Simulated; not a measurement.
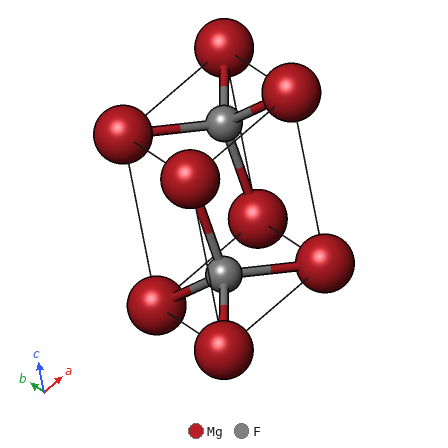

System: MgF₂, space group Fm-3m (No. 225) (cell built by us, not taken from a database). The picture shows the cell.

Structure:
```xyz
3
Lattice="0.0000 2.4613 2.4613 2.4613 0.0000 2.4613 2.4613 2.4613 0.0000" Properties=species:S:1:pos:R:3 pbc="T T T"
Mg    0.0000    0.0000    0.0000
F     1.2307    1.2307    1.2307
F     3.6920    3.6920    3.6920
```

Computed with an electronic-structure code: Born effective charges by linear response at the zone centre, in units of the proton charge, Cartesian axes of the given cell; DFT, r2SCAN, plane waves, PAW. Level: r2SCAN, no spin polarisation.

- periodic directions: 3
- potentials: PAW
- wave cutoff: 500 eV
- k mesh: 8×8×8

Describe the result: the mean Born effective charge of each atom. The cases: Mg; F 1; F 2.

The largest in size is that of Mg, 2.11 e, and the charges add up to 0.00 e. The charges are isotropic.

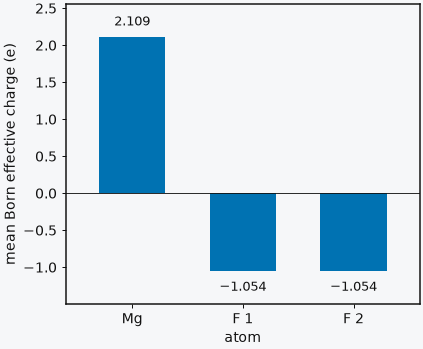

Cost: the run behind this (3 atoms in its input) took 11 s of wall time on 2 threads of Arm Neoverse V1, with a peak memory of 0.57 GiB. The host was shared, so the time is rough. The program was a development build.
